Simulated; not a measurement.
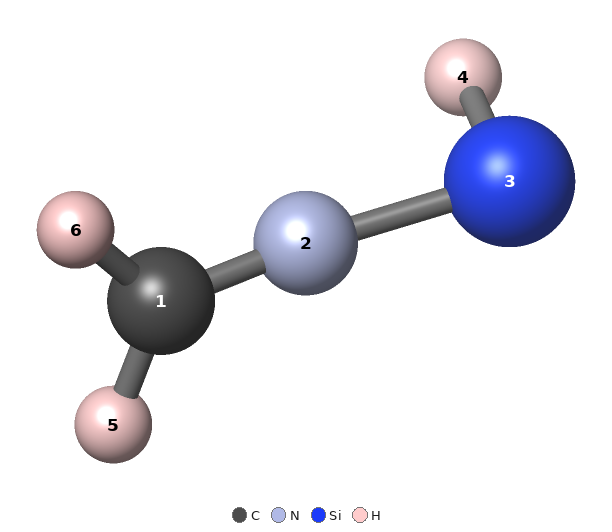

Numbered structure. The computed structure is the end point of a PBE0-D4/def2-TZVP optimisation. No frequency run is at hand to confirm it as a minimum.

Give the bond lengths.

| bond | length (Å) |
| --- | --- |
| C1–N2 | 1.248 |
| C1–H5 | 1.094 |
| C1–H6 | 1.094 |
| N2–Si3 | 1.665 |
| Si3–H4 | 1.527 |

The PBE0-D4/def2-TZVP run behind this (6 atoms in its input) took 12 s of wall time on 2 threads of Arm Neoverse V2. The host was shared with other jobs. The program was a development build.
